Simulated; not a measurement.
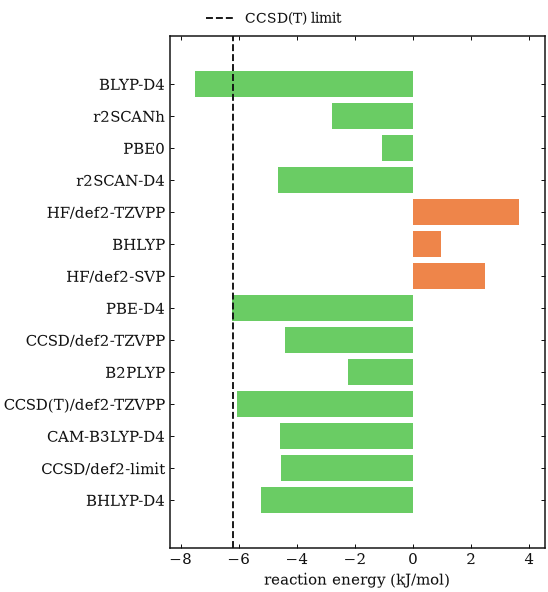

Electronic reaction energy of Si₂NH₆Cl (N[SiH]([SiH3])Cl) + CH₅N (CN) → CH₈ClNSi₂ (CN[SiH]([SiH3])Cl) + NH₃ (N) (SMILES in brackets) at several levels (functionals in def2-TZVPP unless a basis is named), isolated molecules at PBE0-D4 triple-zeta geometries, minima by their frequencies, no zero-point or thermal terms. The line is frozen-core CCSD(T) at the basis limit (MP2 extrapolated from triple and quadruple zeta, plus CCSD(T) less MP2 in a smaller set). B2PLYP holds a correlation term that converges slowly with the basis, so part of the distance to the limit is basis error. No dispersion term is added to r2SCANh, PBE0, BHLYP and B2PLYP. The distance of HF/def2-SVP, CCSD/def2-TZVPP and CCSD(T)/def2-TZVPP to the limit includes basis error.

Q: What do zero-point energy and temperature add?

A: Zero-point change −2.9 kJ/mol; at 298.15 K and 1 bar the CCSD(T) limit plus thermal terms gives an enthalpy of reaction of −6.7 and a free energy of −3.2 kJ/mol (harmonic PBE0-D4 modes, ideal gas).

Q: Give the values.

A:
```csv
level,kJ/mol,less CCSD(T) limit
BLYP-D4,−7.5,−1.3
r2SCANh,−2.8,3.4
PBE0,−1.1,5.1
r2SCAN-D4,−4.7,1.6
HF/def2-TZVPP,3.6,9.8
BHLYP,0.9,7.2
HF/def2-SVP,2.5,8.7
PBE-D4,−6.2,0.0
CCSD/def2-TZVPP,−4.4,1.8
B2PLYP,−2.2,4.0
CCSD(T)/def2-TZVPP,−6.1,0.1
CAM-B3LYP-D4,−4.6,1.6
CCSD/def2-limit,−4.5,1.7
BHLYP-D4,−5.2,1.0
CCSD(T) limit,−6.2,0.0
```

Known limits of this run: one conformer of each flexible molecule.
